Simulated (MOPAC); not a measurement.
**CH6FGeN (SMILES C[NH][GeH2][F]): PM7**

Aim: the vertical ionisation energy of CH6FGeN at PM7, from 2 runs. 

The calculation is run with MOPAC 23.2.5.

7 further runs of the same task are left out: 7 set aside as unsound or not needed.

## 1. Starting point

CH6FGeN: 10 atoms, total charge 0, spin state singlet. As SMILES, `C[NH][GeH2][F]`. Geometry: optimised at PM7. This is one conformer, not always the lowest.

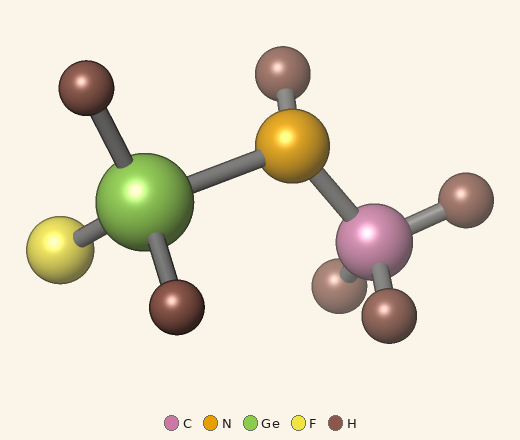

Viewed from a chosen angle; carbon pink, nitrogen amber, germanium green, fluorine yellow, hydrogen brown.

## 2. Vibrational wavenumbers at PM7

Contents of input.mop:

```
PM7 FORCE THERMO CHARGE=0 AUX(PRECISION=9) THREADS=1
frequencies of CH6FGeN

C      0.139249 1     1.018140 1    -0.893659 1
N     -0.661877 1     0.347579 1     0.128648 1
Ge     0.156165 1    -1.070726 1     0.977262 1
F      0.319825 1    -2.231595 1     0.040569 1
H      0.305293 1     0.413449 1    -1.801415 1
H     -0.369124 1     1.954224 1    -1.192487 1
H      1.125902 1     1.294591 1    -0.483392 1
H     -1.594285 1     0.151238 1    -0.191761 1
H      1.526103 1    -0.587343 1     1.433018 1
H     -0.798418 1    -1.457922 1     2.100802 1
```

Command:

```sh
mopac input.mop
```

input.out:

```text
MOPAC v23.2.5
PM7 CALCULATION RESULTS
[...]
           Empirical Formula: C H6 N Ge F  =    10 atoms
      MOLECULAR POINT GROUP   :   C1
[...]
 DIPOLE           X         Y         Z       TOTAL
 POINT-CHG.     0.442    -0.637     3.424     3.511
 HYBRID        -0.330    -0.038    -1.369     1.409
 SUM            0.112    -0.675     2.055     2.166
          GRADIENT NORM =   0.05685
[...]
          ZERO POINT ENERGY      41.373 KCAL/MOL
[...]
 FREQUENCY           102.92         C  1 -- H  7         +21.0% (438.3%)     81.2%
[...]
 FREQUENCY           129.50         C  1 -- H  6         +29.7% (401.0%)      9.8%
[...]
 FREQUENCY          2644.75         C  1 -- H  5         +62.0% ( 81.5%)     99.3%
[...]
 FREQUENCY          2653.30         C  1 -- H  7         +55.5% ( 77.2%)     99.3%
[...]
 FREQUENCY          2752.47         C  1 -- H  7         +38.2% ( 59.5%)     96.7%
[...]
 FREQUENCY          2801.24         N  2 -- H  8         +96.8% ( 98.7%)     99.6%
[...]
   TEMP. (K)   PARTITION FUNCTION   H.O.F.    ENTHALPY  HEAT CAPACITY ENTROPY
                                   KCAL/MOL   CAL/MOLE    CAL/K/MOL  CAL/K/MOL
 298.00  VIB.     0.1880D+02                  2292.2840    15.6837    13.5225
         ROT.     0.8951D+05                   888.2803     2.9808    25.6390
         INT.     0.1683D+07                  3180.5643    18.6645    39.1615
         TRA.     0.1329D+28                  1480.4672     4.9680    40.3486
         TOT.                      -51.991    4661.0315    23.6325    79.5102
 200.00  VIB.     0.5351D+01                   997.0695    10.6596     8.3186
         ROT.     0.4921D+05                   596.1613     2.9808    24.4503
[...]
           FORCE CONSTANT IN CARTESIAN COORDINATES (Millidynes/A)
    ATOM   CHEMICAL       X               Y               Z
   NUMBER   SYMBOL  FORCE CONSTANT  FORCE CONSTANT  FORCE CONSTANT
      1       C        7.658809        6.366479        6.197543
      2       N        7.787590        4.515784        3.110155
      3      Ge        3.302799        3.079065        2.787907
      4       F        0.328959        0.700221        1.876933
      5       H        1.422434        0.913459        3.061103
      6       H        1.245886        3.490248        0.649053
      7       H        1.324510        1.720410        2.418786
      8       H        1.665301        2.187597        1.944585
      9       H        0.624092        0.864163        1.506072
     10       H        2.366731        0.319744        0.292773
[...]
 * JOB ENDED NORMALLY *
[...]
```

Run time: 0.1 s. Hardware: 1 thread of Intel Xeon 6975P-C (Granite Rapids), shared host.

## 3. The doublet cation: the energy at PM7

Contents of job.mop:

```
PM7 1SCF CHARGE=1 UHF DISP THREADS=1 AUX(PRECISION=6)
CH6FGeN, PM7

C      0.139249 +1     1.018140 +1    -0.893659 +1
N     -0.661877 +1     0.347579 +1     0.128648 +1
Ge     0.156165 +1    -1.070726 +1     0.977262 +1
F      0.319825 +1    -2.231595 +1     0.040569 +1
H      0.305293 +1     0.413449 +1    -1.801415 +1
H     -0.369124 +1     1.954224 +1    -1.192487 +1
H      1.125902 +1     1.294591 +1    -0.483392 +1
H     -1.594285 +1     0.151238 +1    -0.191761 +1
H      1.526103 +1    -0.587343 +1     1.433018 +1
H     -0.798418 +1    -1.457922 +1     2.100802 +1
```

Command:

```sh
mopac job.mop
```

job.out:

```text
MOPAC v23.2.5
PM7 CALCULATION RESULTS
[...]
           Empirical Formula: C H6 N Ge F  =    10 atoms
      MOLECULAR POINT GROUP   :   C1
[...]
     SCF FIELD WAS ACHIEVED
[...]
                              SUM =        142.91362 KCAL/MOL = FINAL HEAT OF FORMATION
          TOTAL ENERGY            =       -935.43456 EV
          ELECTRONIC ENERGY       =      -2471.45806 EV
          CORE-CORE REPULSION     =       1536.02350 EV
          COSMO AREA              =        115.15 SQUARE ANGSTROMS
          COSMO VOLUME            =        103.92 CUBIC ANGSTROMS
          IONIZATION POTENTIAL    =         15.941214 EV
          ALPHA SOMO LUMO (EV)    =        -15.941 -6.178
          BETA  SOMO LUMO (EV)    =        -15.943 -7.953
          NO. OF ALPHA ELECTRONS  =         13
          NO. OF BETA  ELECTRONS  =         12
          MOLECULAR WEIGHT        =        123.6535         POINT GROUP:  C1
[...]
                             CARTESIAN COORDINATES
   1    C        0.139249000     1.018140000    -0.893659000
   2    N       -0.661877000     0.347579000     0.128648000
   3   Ge        0.156165000    -1.070726000     0.977262000
   4    F        0.319825000    -2.231595000     0.040569000
   5    H        0.305293000     0.413449000    -1.801415000
   6    H       -0.369124000     1.954224000    -1.192487000
   7    H        1.125902000     1.294591000    -0.483392000
   8    H       -1.594285000     0.151238000    -0.191761000
   9    H        1.526103000    -0.587343000     1.433018000
  10    H       -0.798418000    -1.457922000     2.100802000
           Empirical Formula: C H6 N Ge F  =    10 atoms
[...]
              NET ATOMIC CHARGES AND DIPOLE CONTRIBUTIONS
  ATOM NO.   TYPE          CHARGE      No. of ELECS.   s-Pop       p-Pop
    1          C          -0.341341        4.3413     1.07699     3.26435
    2          N          -0.177826        5.1778     1.61394     3.56388
    3         Ge           0.675818        3.3242     1.10989     2.21429
    4          F          -0.433350        7.4333     1.92931     5.50404
    5          H           0.240969        0.7590     0.75903
    6          H           0.213797        0.7862     0.78620
    7          H           0.204027        0.7960     0.79597
    8          H           0.289459        0.7105     0.71054
    9          H           0.161084        0.8389     0.83892
   10          H           0.167362        0.8326     0.83264
 DIPOLE           X         Y         Z       TOTAL
 POINT-CHG.    -0.811     5.474     0.757     5.585
 HYBRID        -0.689    -0.044    -1.124     1.319
 SUM           -1.500     5.430    -0.366     5.645
[...]
                    (S**2)  =    0.760714
[...]
 * JOB ENDED NORMALLY *
[...]
```

It took 0.02 s on 1 thread of Intel Xeon 6975P-C (Granite Rapids), shared host.

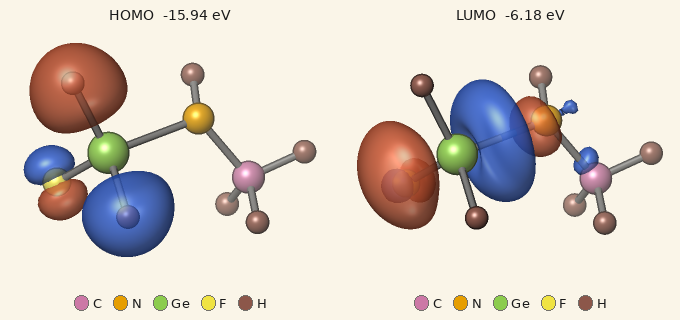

Frontier orbitals of this run (spin up), surfaces at ±0.2 Å^-3/2.

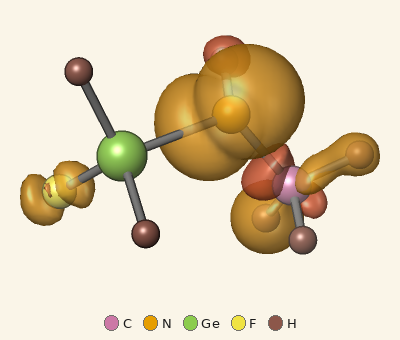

Spin density, surfaces at ±0.03 e/Å³.

## 4. Results

Level: PM7.

| quantity | value |
| --- | --- |
| run 2, PM7: heat of formation | -52.0 kcal/mol |
| run 2, PM7: lowest harmonic wavenumber | 103 cm⁻¹ |
| run 2, PM7: highest harmonic wavenumber | 2801 cm⁻¹ |
| run 2, PM7: zero-point energy | 173.1 kJ/mol |
| doublet cation: total energy | -34.37659 Eh |
| doublet cation: HOMO energy (over α and β) | -15.94 eV |
| doublet cation: LUMO energy (over α and β) | -7.95 eV |
| doublet cation: dispersion energy | -1.17 kJ/mol |
| doublet cation: heat of formation | 142.9 kcal/mol |
| doublet cation: ⟨S²⟩ | 0.761 |
| vertical ionisation energy (to the doublet cation) | 8.452 eV |

What this shows: The vertical ionisation energy comes to 8.45 eV (195 kcal/mol). All 24 modes (run 2, PM7) are real, so the shape is a minimum at this level.
